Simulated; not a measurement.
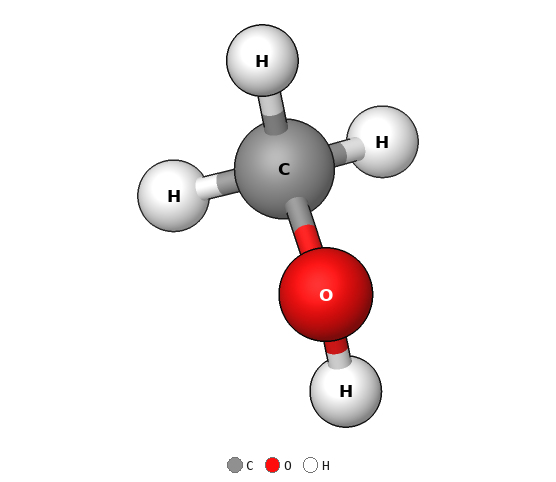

A ball-and-stick model of a molecule. Every bond is drawn as one stick, whatever its order.

The computed structure is the end point of a PBE0-D4/def2-TZVP optimisation. No frequency run is at hand to confirm it as a minimum.

What does the picture show?

The molecule is CH₄O. This geometry has Cs symmetry. Coordination: 1 C tetrahedral; 1 O bent.

Cost: the PBE0-D4/def2-TZVP relaxation behind this took 14 s (wall time) on one NVIDIA H100 GPU, with 4 threads (processor not recorded). Shared GPU; development build.
